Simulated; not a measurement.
# CrI3 monolayer in a perpendicular field, part 3 of 3

Wanted: the out-of-plane response of the CrI3 monolayer. A positive field points along +c.

Plane-wave DFT, PBE-D3(BJ), built-in PAW.

So far. Step 2 (Relaxation): The lattice constant a goes from 6.907 to 6.837 Å. Step 3 (Single point, field 0): The gap is 1.28 eV, with the valence edge 5.67 eV and the conduction edge 4.39 eV under the upper vacuum level. Spin-orbit coupling, left out in this run, matters for the bands of elements this heavy.

**4. Single point, field 0.1 V/Å**

Contents of input.yaml:

```yaml
crystal:
  lattice:
    - [6.8371424651, 0.0, 0.0]
    - [-3.4185712326, 5.9211390641, 0.0]
    - [0.0, 0.0, 21.1270551731]
  atoms:
    - { symbol: I, position: [0.6486196852, 0.0, 0.4259940596], spin: -0.05 }
    - { symbol: I, position: [0.0, 0.6486196852, 0.4259940596], spin: -0.05 }
    - { symbol: I, position: [0.3513803148, 0.3513803148, 0.4259940596], spin: -0.05 }
    - { symbol: Cr, position: [0.3333333333, 0.6666666667, 0.5], spin: 2.93 }
    - { symbol: Cr, position: [0.6666666667, 0.3333333333, 0.5], spin: 2.93 }
    - { symbol: I, position: [0.3513803148, 0.0, 0.5740059404], spin: -0.05 }
    - { symbol: I, position: [0.0, 0.3513803148, 0.5740059404], spin: -0.05 }
    - { symbol: I, position: [0.6486196852, 0.6486196852, 0.5740059404], spin: -0.05 }
magnetization:
  spin_polarized: true
kpoints:
  mp_grid: { grid: [12, 12, 1] }
  band_path:
    path: [[0, 0, 0], [0.5, 0, 0], [0.33333333, 0.33333333, 0], [0, 0, 0]]
    npoints: 16
hamiltonian:
  xc: pbe
  dispersion: d3bj
scf:
  occupations: { method: fermi_dirac, width: 0.02585 }
  convergence: { dr2_threshold: 1.0e-10 }
efield:
  axis: 3
  dipole_correction: true
  ramp_position: 0.97
  ramp_width: 0.06
  amplitude: 0.1
output:
  write_potential: true
  write_density: true
  volumetric_format: npy
```

On the command line:

```console
dft run input.yaml --threads 4 --pin off --max-ram 12288MiB --backend cpu --events-out ev --progress --plain --runs-dir out
```

Numbers of over 12 decimals in the logs are rounded to 6 here.

Output:

```text
[...]
Crystal: 8 atoms, lattice volume = 855.301 Å³
Basis set: ecut = 420 eV, 16763 PW (Γ)
Bands: 82, of which v1, the nominal top of the filled ones, is band 65 counted from 1 (64 counted from 0)
Symmetry: 6 space group operations
k-points: 19 of 144 (time reversal used)
[...]
Starting moments: Σ|m| = 6.16 μB on 8 of 8 sites
[...]
k-point 1 ↑: bands = [... 61 lower, -2.5841, -2.5042, -2.4373, -2.2947, -2.2919, -1.8621, -1.8101, -0.5122, ... 13 higher]
  k-point 2 ↑: bands = [... 61 lower, -2.7014, -2.5341, -2.4144, -2.2921, -2.2821, -1.9576, -1.8068, -0.5098, ... 13 higher]
  k-point 18 ↓: bands = [... 61 lower, -2.4556, 0.0515, 0.0515, 0.1805, 0.3184, 0.5278, 0.5278, 0.8821, ... 13 higher]
[key lines of the parts left out:]
SCF converged after 16 iterations
Magnetization: 6.0000 μB (68.0000 up, 62.0000 down)
Free energy (F): -51838.525727 eV
Fermi energy:    -1.167467 eV
Dipole field:    D = 0.025373 V/Å  (p = 0.119932 e·Å, saw-weighted, corrected)
```

Wall time 3.6 min (4 threads of Arm Neoverse V2, shared host); peak memory 3.9 GiB; 14 min of CPU time.

The dipole is 0.120 e·Å, and the gap 1.280 eV.

**5. Single point, field -0.1 V/Å**

Edit input.yaml of step 4 so:

```diff
@@ -32,3 +32,3 @@
   ramp_width: 0.06
-  amplitude: 0.1
+  amplitude: -0.1
 output:
```

Output:

```text
[...]
Crystal: 8 atoms, lattice volume = 855.301 Å³
Basis set: ecut = 420 eV, 16763 PW (Γ)
Bands: 82, of which v1, the nominal top of the filled ones, is band 65 counted from 1 (64 counted from 0)
Symmetry: 6 space group operations
k-points: 19 of 144 (time reversal used)
[...]
Starting moments: Σ|m| = 6.16 μB on 8 of 8 sites
[...]
k-point 1 ↑: bands = [... 61 lower, -2.5841, -2.5042, -2.4373, -2.2947, -2.2919, -1.8621, -1.8101, -0.5122, ... 13 higher]
  k-point 2 ↑: bands = [... 61 lower, -2.7014, -2.5341, -2.4144, -2.2921, -2.2821, -1.9576, -1.8068, -0.5098, ... 13 higher]
  k-point 18 ↓: bands = [... 61 lower, -2.4556, 0.0515, 0.0515, 0.1805, 0.3184, 0.5278, 0.5278, 0.8821, ... 13 higher]
[key lines of the parts left out:]
SCF converged after 16 iterations
Magnetization: 6.0000 μB (68.0000 up, 62.0000 down)
Free energy (F): -51838.525727 eV
Fermi energy:    -1.167467 eV
Dipole field:    D = -0.025373 V/Å  (p = -0.119932 e·Å, saw-weighted, corrected)
```

Wall time 3.6 min (4 threads); peak memory 3.9 GiB.

The dipole is -0.120 e·Å, and the gap 1.280 eV.

**6. Response, atoms held**

This step: plane-wave DFT, PBE-D3(BJ), built-in PAW; response to a field along the normal, atoms held.

The dipoles give the slope, and the difference of two potentials shows where the field is screened.

This step gave:

```
equivalent conductor thickness p/(ε₀AE) : 5.361 Å
distance between the outer atoms        : 3.127 Å
```

Dipole of the cell against applied field:

```csv
applied field (V/Å),dipole of the cell (e·Å)
-0.1000,-0.120
0.0000,0
0.1000,0.120
```

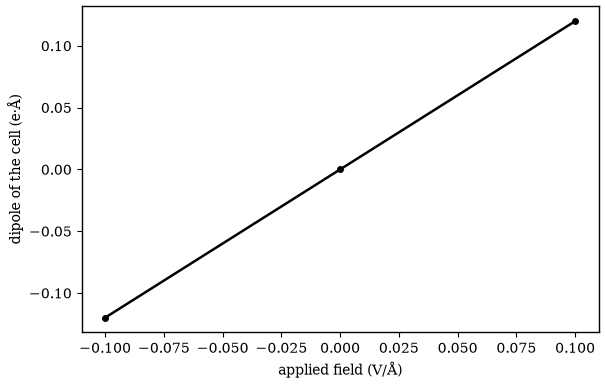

Dipole of the cell, plotted against applied field.

The total moment stays at 6 μB for applied field from -0.1 to 0.1 V/Å.

Local field over the applied field, running mean. From the potentials at -0.1 and 0.1 V/Å; running mean over 2.5 Å. Table of local field over applied field by z:

```csv
z (Å),local field over applied field
5,0.994
6,0.956
7,0.768
8,0.430
9,0.147
10,0.0831
11,0.0805
12,0.129
13,0.386
14,0.730
15,0.943
16,0.993
17,0.999
```

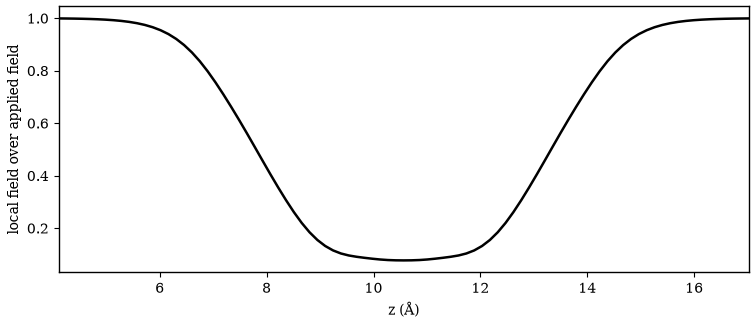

Local field over applied field against z.

Electrons, planar mean, per unit field. The induced electron density by z:

```csv
z (Å),induced electron density (e/Å³ per V/Å)
5,2.4e-5
6,2.1e-4
7,0.00141
8,0.00323
9,9.5e-4
10,-0.00117
11,0.00110
12,-5.6e-4
13,-0.00285
14,-0.00174
15,-2.8e-4
16,-3.2e-5
17,-3.1e-6
```

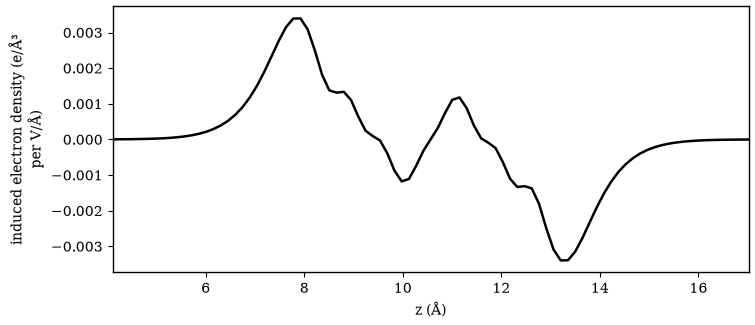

Induced electron density, plotted against z.

By hand: between -0.1 and 0.1 V/Å the dipole changes by 0.2399 e·Å, a slope of 1.199 e·Å²/V. A perfect conductor of thickness t has p = ε₀AEt, so t = 180.95 × 1.199 / 40.484 = 5.36 Å (e/ε₀ = 180.95 V·Å, A in Å²).

The induced dipole is that of a conductor 5.36 Å thick.

**7. Results**

```
gap without field                          : 1.28 eV
ionisation energy, upper face              : 5.67 eV
electron affinity, upper face              : 4.39 eV
equivalent conductor thickness, atoms held : 5.36 Å
```

In words: The induced dipole equals that of a perfect conductor 5.36 Å thick, while the outer atoms lie 3.13 Å apart; an out-of-plane ε follows only once a thickness t is chosen, by 1 − 1/ε = 5.36 Å / t. The gap stays within 0.01 eV of 1.28 eV over the fields run, up to 0.1 V/Å in size. Semilocal functionals give gaps that are too small, and excitons are not included. The magnetic order is the one reached from the typed start; other orders were not compared. Spin-orbit coupling is left out, which matters for the bands of elements this heavy.

[Logs are printed without paths, hosts, clocks, repeated set-up lines and the standing remarks that a program may print on its own settings, such as how far it seeks lower states.]

[Hosts, paths, dates, database ids (printed as entryN), source tags and the programs' standing remarks are cut or masked in the printed files.]

[Maps of the electrostatic potential energy from the program leave out the sawtooth potential of an applied field or a dipole correction, so their vacuum need not be flat; planar profiles and work functions include it.]
